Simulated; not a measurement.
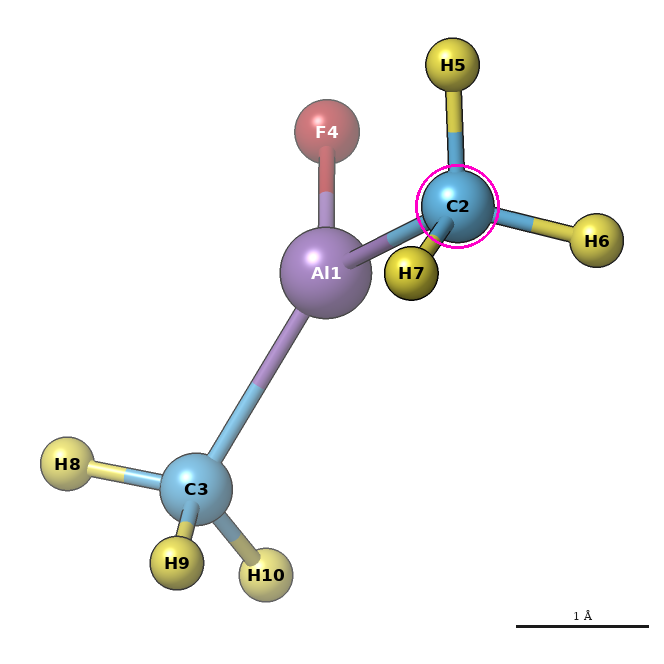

Orthographic view. Atoms fade into the background with distance from the viewer. Computed geometry: PBE0-D4/def2-TZVP optimisation.

Which atoms are bonded to the circled atom?

The circled atom is C2; it is bonded to Al1, H5, H6, H7.

Of C3 and H9, which is nearer the viewer?

H9; the bond to C3 points away from the viewer, so it looks shorter than its 1.09 Å.

What is the shortest path along bonds from the circled atom to H10?

C2–Al1–C3–H10, 3 bonds; through space the two are 4.07 Å apart.

Which atom is nearest the viewer?

H7, 2.0 Å in front of the mean position.

Run time: the PBE0-D4/def2-TZVP relaxation behind this (10 atoms in its input) took 26 s (wall time) on 8 threads of Arm Neoverse V1. The host was shared, and the program was a development build.
